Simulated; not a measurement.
Si2H5OF: several calculations on one system

### Relaxation

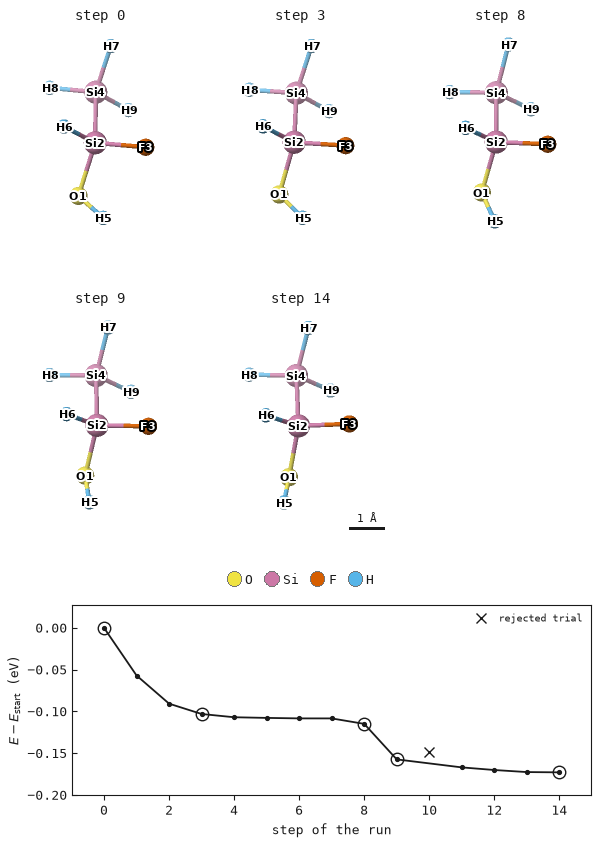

Frames of a relaxation of Si₂H₅OF, marked on the history of the run. A ball-and-stick model, seen from a free direction.

The run was meant to prepare an end point of a later path (torsion) calculation, from a guessed geometry; whether the relaxed structure still is that end point isn't judged here.

Computed with RKS LDA/def2-SVP. Set-up: no spin polarisation; force threshold 0.015 eV/Å; at most 40 steps.

Describe the path.

Answer. Over 13 accepted moves (14 points after the start) the energy falls by 0.173 eV. Largest force component: 1.1 eV/Å at the start, 0.01 eV/Å at the end. The line search rejected the trial step at point 10 of the run, counted from 0. H5 moves most after the best rigid fit: 0.60 Å. By element the largest moves are H 0.60 Å, O 0.37 Å, F 0.22 Å, Si 0.11 Å. Near-neighbour distances that change, for instance: Si2–Si4 2.388 → 2.321 Å, O1–Si2 1.700 → 1.651 Å, Si4–H8 1.465 → 1.506 Å, Si2–H6 1.470 → 1.508 Å. Among the angles between lasting bonds that change: Si2–O1–H5 108.6° → 118.0°, Si4–Si2–H6 111.4° → 115.6°, O1–Si2–Si4 109.9° → 105.9°. Among other motions, groups turn about O1–Si2 by about 70°. From step 0 to 3: F and H atoms move most (0.07 Å), energy −0.103 eV. From step 3 to 8: H5 moves most (0.27 Å), energy −0.012 eV. From step 8 to 9: H5 moves most (0.20 Å), energy −0.043 eV. From step 9 to 14: H5 moves most (0.16 Å), energy −0.015 eV.

### Relaxation

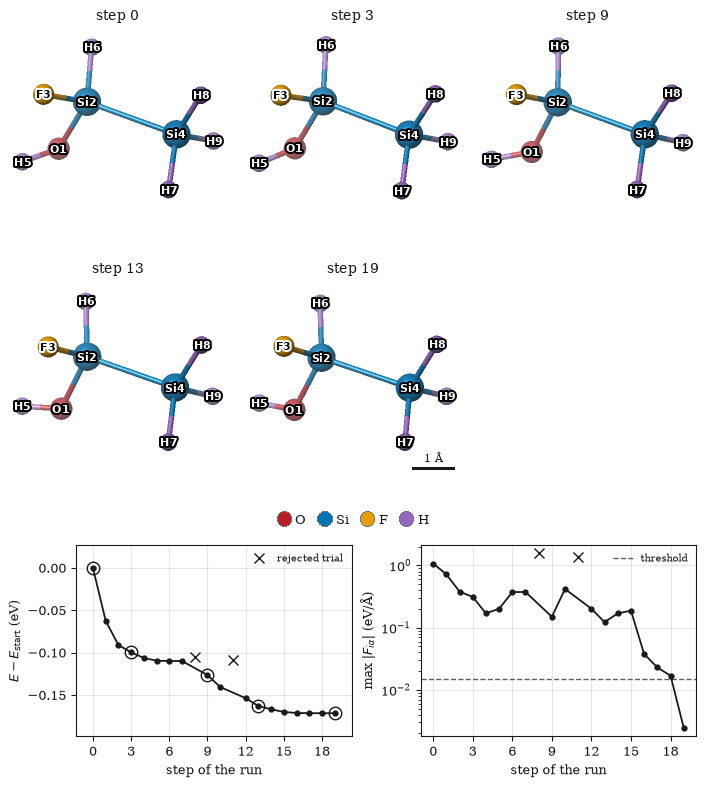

Frames of a relaxation of Si2H5OF, marked on the history of the run. A ball-and-stick model, seen at a tilt.

The run was meant to prepare an end point of a later path (torsion) calculation, from a guessed geometry; whether the relaxed structure still is that end point isn't judged here.

All numbers below come from an electronic-structure code, RKS LDA/def2-SVP. Settings: no spin polarisation; force threshold 0.015 eV/Å; at most 40 steps.

### What happens along the run?

Over 17 accepted moves (19 points after the start) the energy falls by 0.171 eV. Largest force component: 1.1 eV/Å at the start, 0.0025 eV/Å at the end. The line search rejected the trial steps at points 8, 11 of the run, counted from 0. The atom that moves furthest after the best rigid fit is H5 (0.60 Å). By element the largest moves are H 0.60 Å, O 0.36 Å, F 0.22 Å, Si 0.11 Å. Near-neighbour distances that change, for instance: Si2–Si4 2.388 → 2.321 Å, O1–Si2 1.700 → 1.651 Å, Si4–H8 1.465 → 1.506 Å, Si2–H6 1.470 → 1.508 Å. Bond angles that change, for instance: Si2–O1–H5 108.6° → 118.0°, Si4–Si2–H6 111.4° → 115.5°, O1–Si2–Si4 109.9° → 105.9°. Among other motions, groups turn about O1–Si2 by about 70°. The run took 65 s on 1 thread of AMD EPYC (Zen 3), with other jobs on the host, peak memory 0.13 GiB. From step 0 to 3: F3 moves most (0.06 Å), energy −0.100 eV. From step 3 to 9: H5 moves most (0.22 Å), energy −0.027 eV. From step 9 to 13: H5 moves most (0.25 Å), energy −0.036 eV. From step 13 to 19: H5 moves most (0.15 Å), energy −0.009 eV.

```json
{"step": "0", "E − E(0), eV": "0.0000", "largest force component, eV/Å": "1.0753", "note": ""}
{"step": "1", "E − E(0), eV": "-0.0623", "largest force component, eV/Å": "0.7210", "note": ""}
{"step": "2", "E − E(0), eV": "-0.0909", "largest force component, eV/Å": "0.3802", "note": ""}
{"step": "3", "E − E(0), eV": "-0.0996", "largest force component, eV/Å": "0.3122", "note": ""}
{"step": "4", "E − E(0), eV": "-0.1062", "largest force component, eV/Å": "0.1701", "note": ""}
{"step": "5", "E − E(0), eV": "-0.1094", "largest force component, eV/Å": "0.2018", "note": ""}
{"step": "6", "E − E(0), eV": "-0.1098", "largest force component, eV/Å": "0.3732", "note": ""}
{"step": "7", "E − E(0), eV": "-0.1098", "largest force component, eV/Å": "0.3755", "note": ""}
{"step": "8", "E − E(0), eV": "-0.1046", "largest force component, eV/Å": "1.5608", "note": "rejected"}
{"step": "9", "E − E(0), eV": "-0.1264", "largest force component, eV/Å": "0.1499", "note": ""}
{"step": "10", "E − E(0), eV": "-0.1404", "largest force component, eV/Å": "0.4195", "note": ""}
{"step": "11", "E − E(0), eV": "-0.1087", "largest force component, eV/Å": "1.3847", "note": "rejected"}
{"step": "12", "E − E(0), eV": "-0.1536", "largest force component, eV/Å": "0.2014", "note": ""}
{"step": "13", "E − E(0), eV": "-0.1629", "largest force component, eV/Å": "0.1228", "note": ""}
{"step": "14", "E − E(0), eV": "-0.1667", "largest force component, eV/Å": "0.1701", "note": ""}
{"step": "15", "E − E(0), eV": "-0.1698", "largest force component, eV/Å": "0.1875", "note": ""}
{"step": "16", "E − E(0), eV": "-0.1711", "largest force component, eV/Å": "0.0377", "note": ""}
{"step": "17", "E − E(0), eV": "-0.1713", "largest force component, eV/Å": "0.0230", "note": ""}
{"step": "18", "E − E(0), eV": "-0.1714", "largest force component, eV/Å": "0.0170", "note": ""}
{"step": "19", "E − E(0), eV": "-0.1714", "largest force component, eV/Å": "0.0025", "note": ""}
```

### Path

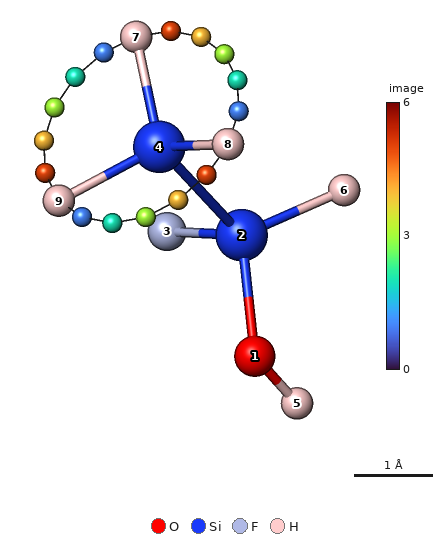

A search for the minimum-energy path of Si₂H₅OF by the nudged elastic band. Images are numbered from 0 (start) to 6 (end). The start is drawn whole; smaller spheres mark the moving atoms (H) in the later images, joined by lines and coloured by the number of the image. The picture is a ball-and-stick view, seen from a free direction.

These are results of RKS LDA/def2-SVP, not measurements.

Input
```yaml
crystal:
  periodic: [false, false, false]
  atoms:
    - { symbol: O, position_ang: [-0.36763, -0.603991, 1.770897] }
    - { symbol: Si, position_ang: [-0.831387, -0.173952, 0.24545] }
    - { symbol: F, position_ang: [-1.772667, 1.15189, 0.302757] }
    - { symbol: Si, position_ang: [1.122634, 0.36205, -0.886893] }
    - { symbol: H, position_ang: [-1.039756, -0.989997, 2.361872] }
    - { symbol: H, position_ang: [-1.684481, -1.240133, -0.394986] }
    - { symbol: H, position_ang: [0.795806, 0.872848, -2.265881] }
    - { symbol: H, position_ang: [1.998908, -0.856285, -1.018295] }
    - { symbol: H, position_ang: [1.867073, 1.43117, -0.131923] }
basis:
  gaussian: { orbitals: def2-SVP }
hamiltonian:
  xc: lda
neb:
  order_check: false
  images: 5
  f_tol: 0.03
  max_iterations: 60
  initial_path: idpp
  final_atoms:
    - { symbol: O, position_ang: [-0.62840255, 0.18375348, 1.78617205] }
    - { symbol: Si, position_ang: [-0.75564761, -0.39229766, 0.24415281] }
    - { symbol: F, position_ang: [-2.07288419, 0.23485958, -0.47558396] }
    - { symbol: Si, position_ang: [1.13223454, 0.36306146, -0.87490163] }
    - { symbol: H, position_ang: [-1.26814751, -0.13676541, 2.44780483] }
    - { symbol: H, position_ang: [-0.96707271, -1.8853002, 0.22620977] }
    - { symbol: H, position_ang: [1.21595176, 1.86302273, -0.7763166] }
    - { symbol: H, position_ang: [1.06323885, -0.0311667, -2.32711973] }
    - { symbol: H, position_ang: [2.36922941, -0.24556727, -0.26741955] }
```

Launched with:
```bash
dft run input.yaml --threads 1 --pin off --max-ram 2048MiB --backend cpu --events-out ev --progress --plain --runs-dir out
```

**Describe the path and its energy.**

The motion is a rotation about the Si2–Si4 bond by about 120°. No bond forms or breaks between the ends. The barrier is about 1.01 kcal/mol in both directions, with image 3 at the top; the ends have the same energy. The band is converged. At the top, the vibrational analysis gives one imaginary mode (102i cm⁻¹), as a transition state must have.

Cost: 2.2 min on 1 thread of AMD EPYC (Zen 3) (shared host), peak memory 0.12 GiB.
